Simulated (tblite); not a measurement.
# Frequency calculation of CClFGeN

CClFGeN, multiplicity 2, SMILES N#[C][Ge]([F])[Cl], computed with GFN2-xTB, U-SCC (tblite 0.8.0).

The geometry was optimised with GFN2-xTB.

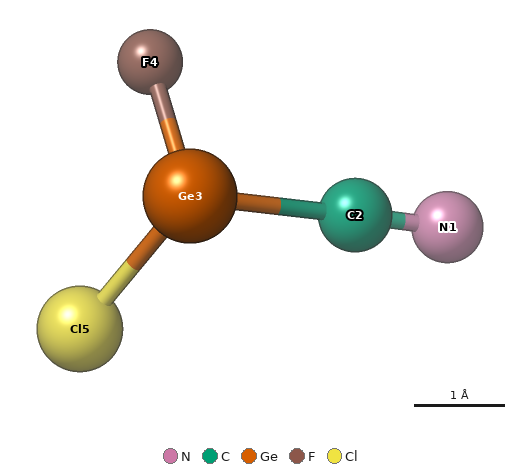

The structure as given in the input (ball-and-stick view, seen on its broad side; atoms are numbered from 1 in the order of the input). Sticks mark near contacts. Bond lengths as drawn: Cl–Ge 2.15 Å, C–Ge 2.06 Å, C–N 1.14 Å and F–Ge 1.82 Å.

### Input file (xtb_job.py)
```python
"""GFN2-xTB harmonic vibrations"""
import json
import numpy as np
from tblite.interface import Calculator
from tblite.interface import symbols_to_numbers
from ase.data import atomic_masses

symbols = list(map(str, np.loadtxt("geom.xyz", skiprows=2, usecols=0, dtype=str, ndmin=1)))
numbers = np.array(symbols_to_numbers(symbols))
positions = np.loadtxt("geom.xyz", skiprows=2, usecols=(1, 2, 3), ndmin=2) / 0.529177210903

calculator = Calculator("GFN2-xTB", numbers, positions, charge=0, uhf=1)
calculator.set("verbosity", 0)
calculator.set("accuracy", 0.01)
calculator.add("spin-polarization", 1.0)
sp = calculator.singlepoint()
h = 0.005  # bohr
n = positions.size
H, D = np.zeros((n, n)), np.zeros((n, 3))
for a in range(n):
    g, d = [], []
    for sign in (1, -1):
        x = positions.ravel().copy()
        x[a] += sign * h
        calculator.update(x.reshape(-1, 3))
        y = calculator.singlepoint()
        g.append(y.get('gradient').ravel())
        d.append(y.get('dipole'))
    H[a], D[a] = (g[0] - g[1]) / (2 * h), (d[0] - d[1]) / (2 * h)
mass = np.repeat(atomic_masses[numbers], 3)
H = (H + H.T) / 2 / np.sqrt(np.outer(mass, mass))
# project out translations and rotations
com = positions - atomic_masses[numbers] @ positions / atomic_masses[numbers].sum()
T = [np.tile(v, len(numbers)) for v in np.eye(3)] + [np.cross(com, v).ravel() for v in np.eye(3)]
U, sv, _ = np.linalg.svd((np.array(T) * np.sqrt(mass)).T)
Q = U[:, (sv > 1e-3 * sv.max()).sum():]
w, V = np.linalg.eigh(Q.T @ H @ Q)
freq = np.sign(w) * np.sqrt(np.abs(w)) * 5140.487
inten = (((Q @ V).T / np.sqrt(mass)) @ D) ** 2
inten = inten.sum(axis=1) * 974.88
print(f"E = {sp.get('energy'):.8f} Eh, max gradient {np.abs(sp.get('gradient')).max():.2e} Eh/bohr")
print("mode   frequency/cm^-1   IR/(km/mol)")
for i, (v, s) in enumerate(zip(freq, inten), 1):
    print(f"{i:4d} {v:14.2f} {s:14.3f}")
zpe = freq[freq > 0].sum() / 2 / 219474.63
print(f"imaginary modes: {(freq < -10).sum()}, zero-point energy {zpe:.6f} Eh = {zpe * 27.211386:.4f} eV")
out = {k: np.asarray(sp.get(k)).tolist() for k in ("energy", "gradient", "charges", "dipole", "orbital-energies", "orbital-occupations")}
out.update(symbols=symbols, positions=(positions * 0.529177210903).tolist(), frequencies=freq.tolist(), intensities=inten.tolist(), zpe=zpe)
json.dump(out, open("results.json", "w"))
```

### File geom.xyz
```
5

N      1.088954    -1.319042     1.609474
C      0.687818    -0.795147     0.679852
Ge     0.019427     0.146061    -1.030996
F     -1.714908    -0.335253    -0.796071
Cl    -0.031591     2.229781    -0.503759
```

Run as:
```bash
python xtb_job.py
```

### What the program printed
```
E = -16.29406970 Eh, max gradient 2.44e-05 Eh/bohr
mode   frequency/cm^-1   IR/(km/mol)
   1          64.73          3.008
   2          98.92          6.438
   3         141.58         12.941
   4         231.80          0.222
   5         248.14          0.769
   6         296.12         16.196
   7         332.17         52.929
   8         406.30        108.317
   9        2325.41        185.804
imaginary modes: 0, zero-point energy 0.009443 Eh = 0.2570 eV
```

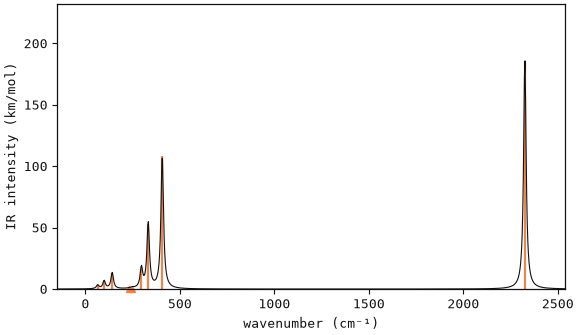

Harmonic infrared spectrum, unscaled: sticks (degenerate modes added up, dark ones marked on the axis) with a Lorentzian envelope of 16 cm⁻¹ full width, scaled to the tallest stick. 9 modes from 65 to 2325 cm⁻¹, none imaginary. The strongest line is at 2325 cm⁻¹ (186 km/mol). All modes, in cm⁻¹ (km/mol): 65 (3.0), 99 (6.4), 142 (12.9), 232 (0.2), 248 (0.8), 296 (16.2), 332 (53), 406 (108), 2325 (186).

### Key numbers

- outcome: converged
- total energy: −16.294070 hartree
- basis functions: 30
- largest force: 0.002 eV/Å
- zero-point energy: 0.009443 hartree
- dipole moment: 2.93 D
- wavenumbers, lowest and highest: 65 and 2325 cm⁻¹
- hardware: 1 thread of Intel Xeon @ 2.50GHz (Skylake/Cascade Lake), 189 GiB of memory available, shared host
- wall time: 1.1 s
- peak memory: 0.067 GiB
